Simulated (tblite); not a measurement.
# Geometry relaxation of C2H10FN2Si2 (part 1 of 4)

The run: geometry relaxation of C2H10FN2Si2, multiplicity 2. Method and program: GFN2-xTB geometry optimisation, gas phase (tblite 0.8.0).

It belongs to a series of runs on one base structure; here: H removed from N.

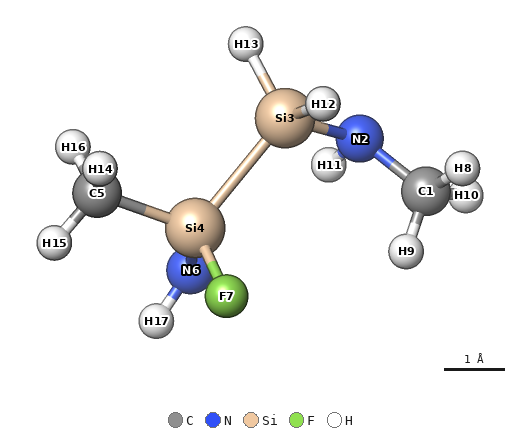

Fig. 1: The input geometry (ball-and-stick view, seen at a tilt; atoms are numbered from 1 in the order of the input).

Key numbers

- outcome: converged
- total energy: −637.7805 eV
- hardware: 1 CPU thread, shared host
- wall time: 1.4 s
- peak memory: 0.17 GiB

Input
```
{"job": {"kind": "relax", "xc": "GFN2-xTB", "basis": "xTB"}, "charge": 0, "multiplicity": 2}
C     -2.284000     1.029500     1.383700
N     -2.009700    -0.156300     0.588500
Si    -0.491600    -1.005100     0.715300
Si     1.097600     0.192800    -0.589800
C      2.435000    -0.974400    -1.094900
N      0.311200     0.955700    -1.971800
F      1.750800     1.364000     0.294000
H     -2.275200     0.818400     2.462300
H     -1.576500     1.837400     1.182100
H     -3.298100     1.397800     1.140400
H     -2.014900     0.134000    -0.387700
H     -0.131900    -1.114200     2.149600
H     -0.731300    -2.359300     0.163800
H      2.939600    -1.420800    -0.239700
H      3.197700    -0.445100    -1.687000
H      2.043000    -1.787700    -1.706400
H      1.031300     1.545300    -2.412200
```

The first line tells a small driver script what to run in tblite; the rest is the geometry in Å.

Launch command:
```bash
OMP_NUM_THREADS=1 python <driver script> task.json out
```

What the program printed
```
step      E/eV     max force
  0    -636.88929    3.750
  1    -637.15160    0.974
  2    -637.19692    0.834
  3    -637.23138    0.666
  4    -637.35756    0.745
  5    -637.40476    0.659
  6    -637.45950    0.596
  7    -637.49167    0.497
  8    -637.51886    0.475
  9    -637.54200    0.484
 10    -637.56225    0.837
 11    -637.58611    0.321
 12    -637.60476    0.338
 13    -637.62433    0.329
 14    -637.64338    0.358
 15    -637.66389    0.386
 16    -637.67810    0.595
 17    -637.68281    0.474
 18    -637.69471    0.293
 19    -637.70057    0.351
 20    -637.71045    0.325
 21    -637.71514    0.210
 22    -637.71932    0.156
 23    -637.72236    0.152
 24    -637.72569    0.127
 25    -637.72838    0.256
 26    -637.73069    0.109
 27    -637.73286    0.093
 28    -637.73400    0.095
 29    -637.73586    0.102
 30    -637.73768    0.100
 31    -637.73908    0.064
 32    -637.73981    0.062
 33    -637.74022    0.067
 34    -637.74065    0.063
 35    -637.74125    0.059
 36    -637.74205    0.077
 37    -637.74300    0.092
 38    -637.74402    0.091
 39    -637.74507    0.086
 40    -637.74619    0.103
 41    -637.74746    0.094
 42    -637.74852    0.065
 43    -637.74911    0.056
 44    -637.74954    0.054
 45    -637.75002    0.060
 46    -637.75062    0.072
 47    -637.75138    0.077
 48    -637.75212    0.077
 49    -637.75279    0.079
 50    -637.75346    0.073
 51    -637.75424    0.064
 52    -637.75514    0.060
 53    -637.75596    0.075
 54    -637.75651    0.054
 55    -637.75685    0.104
 56    -637.75755    0.049
 57    -637.75821    0.049
 58    -637.75866    0.070
 59    -637.75934    0.081
 60    -637.76009    0.066
 61    -637.76090    0.075
 62    -637.76188    0.073
 63    -637.76291    0.072
 64    -637.76367    0.058
 65    -637.76419    0.077
 66    -637.76442    0.078
 67    -637.76508    0.057
 68    -637.76555    0.035
 69    -637.76606    0.042
 70    -637.76652    0.056
 71    -637.76715    0.088
 72    -637.76761    0.074
 73    -637.76805    0.027
 74    -637.76819    0.029
 75    -637.76837    0.034
 76    -637.76865    0.039
 77    -637.76906    0.055
 78    -637.76955    0.052
 79    -637.77017    0.059
 80    -637.77076    0.058
 81    -637.77128    0.050
 82    -637.77158    0.034
 83    -637.77182    0.035
 84    -637.77201    0.026
 85    -637.77216    0.024
 86    -637.77232    0.028
 87    -637.77250    0.022
 88    -637.77271    0.029
 89    -637.77288    0.028
 90    -637.77300    0.023
 91    -637.77309    0.021
 92    -637.77320    0.026
 93    -637.77337    0.030
 94    -637.77353    0.027
 95    -637.77363    0.019
 96    -637.77368    0.014
 97    -637.77372    0.020
 98    -637.77380    0.023
 99    -637.77391    0.022
100    -637.77404    0.029
101    -637.77416    0.034
102    -637.77429    0.040
103    -637.77447    0.039
104    -637.77471    0.033
105    -637.77491    0.026
106    -637.77503    0.021
107    -637.77513    0.020
108    -637.77525    0.025
109    -637.77541    0.030
110    -637.77559    0.026
111    -637.77573    0.022
112    -637.77582    0.021
113    -637.77591    0.028
114    -637.77603    0.030
115    -637.77622    0.030
116    -637.77635    0.027
117    -637.77648    0.027
118    -637.77658    0.023
119    -637.77667    0.027
120    -637.77675    0.032
121    -637.77685    0.033
122    -637.77699    0.031
123    -637.77715    0.031
124    -637.77730    0.032
125    -637.77742    0.024
126    -637.77750    0.021
127    -637.77757    0.019
128    -637.77765    0.024
129    -637.77774    0.030
130    -637.77785    0.027
131    -637.77799    0.032
132    -637.77817    0.033
133    -637.77835    0.029
134    -637.77850    0.022
135    -637.77859    0.021
136    -637.77866    0.019
137    -637.77873    0.017
138    -637.77882    0.021
139    -637.77890    0.020
140    -637.77897    0.017
141    -637.77903    0.014
142    -637.77907    0.016
143    -637.77911    0.018
144    -637.77918    0.021
145    -637.77930    0.023
146    -637.77942    0.023
147    -637.77951    0.021
148    -637.77957    0.015
149    -637.77962    0.013
150    -637.77966    0.014
151    -637.77969    0.010
152    -637.77972    0.011
153    -637.77975    0.013
154    -637.77979    0.015
155    -637.77984    0.019
156    -637.77989    0.017
157    -637.77992    0.015
158    -637.77995    0.017
159    -637.77999    0.017
160    -637.78002    0.016
161    -637.78005    0.011
162    -637.78007    0.013
163    -637.78009    0.012
164    -637.78012    0.010
165    -637.78015    0.015
166    -637.78019    0.018
167    -637.78023    0.018
168    -637.78030    0.020
169    -637.78037    0.020
170    -637.78043    0.017
171    -637.78046    0.009
```

Trajectory as extended XYZ (Å, eV, eV/Å), 48 of the 172 frames kept, from step=0 to step=171
```
17
Properties=species:S:1:pos:R:3:forces:R:3 step=0 energy=-636.88929
C    -2.2840    1.0295    1.3837   -0.5800   0.1900   0.1720
N    -2.0097   -0.1563    0.5885    0.8730   0.2080  -0.1930
Si   -0.4916   -1.0051    0.7153   -0.0020  -0.0370   0.3210
Si    1.0976    0.1928   -0.5898   -2.5830   1.3100  -2.3820
C     2.4350   -0.9744   -1.0949    1.2580  -0.9350  -0.2890
N     0.3112    0.9557   -1.9718    1.5550  -1.1880   1.7720
F     1.7508    1.3640    0.2940    0.5170   0.3730   0.7300
H    -2.2752    0.8184    2.4623    0.1490  -0.1820  -0.3950
H    -1.5765    1.8374    1.1821    0.0060   0.0260   0.0310
H    -3.2981    1.3978    1.1404    0.3870  -0.1590   0.0370
H    -2.0149    0.1340   -0.3877   -0.6230  -0.0610  -0.0260
H    -0.1319   -1.1142    2.1496   -0.0410   0.0240  -0.2550
H    -0.7313   -2.3593    0.1638    0.0590   0.3410   0.0520
H     2.9396   -1.4208   -0.2397    0.0130   0.0050  -0.0640
H     3.1977   -0.4451   -1.6870   -0.3800  -0.2080   0.2490
H     2.0430   -1.7877   -1.7064    0.0640   0.2010   0.0920
H     1.0313    1.5453   -2.4122   -0.6720   0.0910   0.1480
17
Properties=species:S:1:pos:R:3:forces:R:3 step=4 energy=-637.35756
C    -2.2847    1.0408    1.3777    0.1010   0.0520   0.0210
N    -1.9096   -0.0942    0.5710   -0.4540  -0.0350  -0.5900
Si   -0.4667   -1.0000    0.7381    0.2790   0.4120  -0.4930
Si    1.0534    0.2373   -0.6419    0.4190  -0.1980  -0.0280
C     2.4552   -1.0155   -1.0782   -0.1300   0.1570   0.0810
N     0.3606    0.8815   -1.9904    0.0330  -0.2440   0.0500
F     1.7872    1.3235    0.3711   -0.0450  -0.2920   0.0770
H    -2.2531    0.7778    2.4284    0.0360  -0.0890   0.1370
H    -1.5880    1.8506    1.1962    0.0900   0.4730   0.1010
H    -3.2891    1.3818    1.1314   -0.0240  -0.0960  -0.0350
H    -2.1265    0.1199   -0.4044   -0.0120  -0.2350   0.3030
H    -0.1280   -1.1074    2.1354    0.1080   0.0230   0.4180
H    -0.7204   -2.3091    0.1632   -0.0080  -0.1460  -0.1390
H     2.9584   -1.4360   -0.2135   -0.0930  -0.0270  -0.1030
H     3.1725   -0.4531   -1.6703   -0.0140  -0.0730   0.1310
H     2.0505   -1.7950   -1.7135    0.0520  -0.0390   0.1710
H     0.9212    1.6092   -2.4102   -0.3400   0.3580  -0.1020
17
Properties=species:S:1:pos:R:3:forces:R:3 step=7 energy=-637.49167
C    -2.2641    1.0551    1.3679    0.0520   0.0450  -0.0300
N    -1.8640   -0.0435    0.5185   -0.1660  -0.2110   0.3650
Si   -0.4199   -0.9525    0.7121   -0.1770   0.0340  -0.0150
Si    1.0940    0.2412   -0.6590    0.0680   0.0520  -0.1630
C     2.4485   -1.0314   -1.0522    0.1620  -0.0550  -0.1180
N     0.4017    0.8198   -2.0386    0.3460   0.2600   0.1830
F     1.8102    1.2443    0.4443   -0.0650  -0.1240  -0.0680
H    -2.2285    0.7321    2.4098    0.0340   0.1100  -0.0870
H    -1.5956    1.9107    1.2244   -0.1190   0.0930   0.1430
H    -3.2845    1.3579    1.1206    0.1170  -0.0220   0.0970
H    -2.2321    0.0835   -0.4069    0.0870  -0.1070  -0.2650
H    -0.1151   -1.0951    2.1550   -0.0510   0.1500  -0.2970
H    -0.7089   -2.2753    0.1476    0.0840   0.0720  -0.0380
H     2.9644   -1.4542   -0.1974   -0.1370  -0.0230  -0.0330
H     3.1558   -0.4657   -1.6435    0.2410  -0.0350   0.0100
H     2.0622   -1.8093   -1.6997   -0.0260  -0.0670   0.1970
H     0.7689    1.6945   -2.4127   -0.4510  -0.1710   0.1190
17
Properties=species:S:1:pos:R:3:forces:R:3 step=11 energy=-637.58611
C    -2.2457    1.0706    1.3597   -0.1630  -0.0850   0.0350
N    -1.8905   -0.0501    0.5174    0.0240   0.1090  -0.1640
Si   -0.4213   -0.9160    0.6789   -0.0200  -0.1020  -0.0660
Si    1.1458    0.2389   -0.6779   -0.1050  -0.0390   0.0890
C     2.4754   -1.0455   -1.0569    0.0400  -0.0510   0.0430
N     0.4693    0.8161   -2.0455   -0.1000  -0.0370  -0.1650
F     1.8165    1.1727    0.4854    0.1380   0.1790   0.1720
H    -2.2031    0.7290    2.3903    0.0530   0.0750   0.1280
H    -1.6195    1.9683    1.2659    0.0450  -0.2510  -0.1890
H    -3.2686    1.3444    1.1340   -0.2280   0.1760   0.0450
H    -2.2641    0.0318   -0.4244    0.1390   0.0440   0.2700
H    -0.1144   -1.0510    2.1111    0.0060   0.1340  -0.1110
H    -0.6828   -2.2419    0.1244    0.0340  -0.0360  -0.0970
H     2.9438   -1.4736   -0.1846    0.0800  -0.0100   0.1570
H     3.2054   -0.4888   -1.6281    0.2000  -0.2370  -0.0840
H     2.0631   -1.8406   -1.6575    0.0460  -0.0390  -0.1390
H     0.5838    1.7476   -2.4024   -0.1880   0.1720   0.0760
17
Properties=species:S:1:pos:R:3:forces:R:3 step=15 energy=-637.66389
C    -2.2754    1.0680    1.3663    0.0760   0.0870   0.0640
N    -1.8995   -0.0435    0.5233   -0.0640  -0.1090   0.0790
Si   -0.4313   -0.9106    0.6354    0.1400   0.0250   0.0140
Si    1.1673    0.2480   -0.6844    0.3110   0.1460  -0.1750
C     2.5064   -1.0655   -1.0530   -0.0650   0.0580   0.0340
N     0.5013    0.8277   -2.0666    0.0720   0.0930   0.1630
F     1.8412    1.1578    0.5304   -0.1200  -0.1170  -0.2500
H    -2.1788    0.7505    2.4044   -0.1360   0.0090  -0.0090
H    -1.6277    1.9421    1.2423   -0.0050   0.0140  -0.1530
H    -3.3034    1.3737    1.1619    0.0890  -0.1160   0.0790
H    -2.2619    0.0170   -0.4114   -0.2110   0.1770  -0.1640
H    -0.1106   -0.9841    2.0571    0.0640   0.0190   0.0860
H    -0.6574   -2.2377    0.0785   -0.0280  -0.0640  -0.0940
H     2.9421   -1.4850   -0.1488   -0.0500   0.0460  -0.1130
H     3.2869   -0.5737   -1.6315   -0.1050  -0.1600   0.1210
H     2.0810   -1.8649   -1.6531    0.0980   0.1000   0.0820
H     0.4125    1.7921   -2.3606   -0.0680  -0.2100   0.2360
17
Properties=species:S:1:pos:R:3:forces:R:3 step=18 energy=-637.69471
C    -2.2814    1.0716    1.3730    0.1200  -0.0990  -0.0950
N    -1.9150   -0.0522    0.5274   -0.0250  -0.0470  -0.1290
Si   -0.4232   -0.9012    0.6097   -0.0820  -0.0750   0.1270
Si    1.2082    0.2601   -0.7024    0.0220  -0.0590   0.0030
C     2.5149   -1.0689   -1.0475    0.0530  -0.0540  -0.0050
N     0.5193    0.8400   -2.0625   -0.0730   0.2000  -0.1560
F     1.8431    1.1413    0.5306    0.0490   0.0810  -0.0230
H    -2.1796    0.7618    2.4134   -0.0630   0.0210  -0.0570
H    -1.6301    1.9359    1.2168   -0.0250   0.0530  -0.0570
H    -3.3128    1.3764    1.1824    0.1150  -0.1260   0.0340
H    -2.2780    0.0254   -0.4146   -0.1010   0.1310   0.1450
H    -0.1014   -0.9506    2.0435    0.0390  -0.0130  -0.1110
H    -0.6479   -2.2425    0.0468    0.0150   0.1940   0.0260
H     2.9357   -1.4865   -0.1417   -0.0080  -0.0330   0.0930
H     3.3185   -0.6284   -1.6223    0.0580   0.0830  -0.0100
H     2.0976   -1.8685   -1.6426   -0.0840  -0.0590  -0.0010
H     0.3253    1.7984   -2.3198   -0.0100  -0.1970   0.2170
17
Properties=species:S:1:pos:R:3:forces:R:3 step=22 energy=-637.71932
C    -2.2692    1.0635    1.3651   -0.0510   0.0460   0.0290
N    -1.9245   -0.0601    0.5166   -0.0150   0.0550   0.0210
Si   -0.4247   -0.8925    0.5976    0.0170   0.1000  -0.0640
Si    1.2389    0.2645   -0.7242   -0.0930  -0.0580   0.0550
C     2.5333   -1.0842   -1.0418    0.0000   0.0060  -0.0020
N     0.5284    0.8524   -2.0722    0.0270   0.0180   0.0190
F     1.8575    1.1358    0.5300    0.0290   0.0420  -0.1020
H    -2.1806    0.7701    2.4095    0.1540  -0.0200  -0.0090
H    -1.6370    1.9389    1.1857    0.0020  -0.0260   0.0170
H    -3.3050    1.3545    1.2008   -0.0520  -0.0260  -0.0870
H    -2.3227    0.0517   -0.4039    0.0010  -0.0440  -0.0360
H    -0.0828   -0.9223    2.0192    0.0320  -0.0310   0.0090
H    -0.6370   -2.2151    0.0183   -0.0200  -0.0110  -0.0260
H     2.9290   -1.4957   -0.1183   -0.0190  -0.0130  -0.0180
H     3.3554   -0.6659   -1.6119   -0.0090   0.0220   0.0350
H     2.0998   -1.8830   -1.6309   -0.0030  -0.0100   0.0390
H     0.2341    1.7995   -2.2497    0.0010  -0.0490   0.1210
17
Properties=species:S:1:pos:R:3:forces:R:3 step=25 energy=-637.72838
C    -2.2716    1.0644    1.3648   -0.0060  -0.0050  -0.0290
N    -1.9332   -0.0571    0.5129    0.0360  -0.0190  -0.0250
Si   -0.4245   -0.8737    0.5812   -0.0090  -0.1000   0.0690
Si    1.2382    0.2548   -0.7259    0.0940  -0.0080  -0.0040
C     2.5415   -1.0912   -1.0383   -0.0960   0.0120   0.0450
N     0.5334    0.8587   -2.0714    0.0810  -0.2290   0.0820
F     1.8711    1.1469    0.5071    0.0060   0.0180  -0.0780
H    -2.1549    0.7731    2.4072    0.0620   0.0070  -0.0190
H    -1.6396    1.9340    1.1675   -0.0320   0.0740   0.0350
H    -3.3109    1.3381    1.1966   -0.0400   0.0480   0.0420
H    -2.3441    0.0621   -0.4015    0.0380  -0.0910  -0.0380
H    -0.0661   -0.9140    2.0069   -0.0230  -0.0150  -0.1230
H    -0.6356   -2.2010   -0.0013   -0.0100   0.0710   0.0140
H     2.9224   -1.5023   -0.1080    0.0020   0.0000  -0.0210
H     3.3738   -0.6816   -1.6010   -0.0680   0.0100   0.0340
H     2.1002   -1.8923   -1.6196    0.0480   0.0080   0.0020
H     0.1929    1.7930   -2.1871   -0.0820   0.2200   0.0130
17
Properties=species:S:1:pos:R:3:forces:R:3 step=29 energy=-637.73586
C    -2.2718    1.0671    1.3590    0.0210   0.0180  -0.0060
N    -1.9273   -0.0515    0.5055   -0.0020   0.0120   0.0090
Si   -0.4247   -0.8739    0.5807    0.0140   0.0320  -0.0570
Si    1.2408    0.2492   -0.7228   -0.0250   0.0310   0.0020
C     2.5335   -1.0947   -1.0308    0.0380  -0.0450   0.0030
N     0.5357    0.8544   -2.0664   -0.0650   0.0680  -0.0090
F     1.8807    1.1562    0.4886    0.0380   0.0500   0.0200
H    -2.1312    0.7716    2.3981   -0.0320   0.0140  -0.0280
H    -1.6488    1.9470    1.1715   -0.0400   0.0270  -0.0450
H    -3.3159    1.3369    1.1994    0.0390  -0.0080   0.0780
H    -2.3458    0.0440   -0.4079    0.0190  -0.0290  -0.0260
H    -0.0622   -0.9200    1.9936    0.0140  -0.0150   0.0750
H    -0.6401   -2.1889   -0.0056   -0.0320  -0.0830  -0.0490
H     2.9213   -1.5066   -0.1058    0.0040  -0.0210   0.0440
H     3.3615   -0.6760   -1.5901    0.0020   0.0180  -0.0080
H     2.1048   -1.8967   -1.6169   -0.0060  -0.0260  -0.0210
H     0.1826    1.7940   -2.1600    0.0140  -0.0440   0.0190
```

Hardware used: one thread of Arm Neoverse V1. The machine was shared with other jobs.
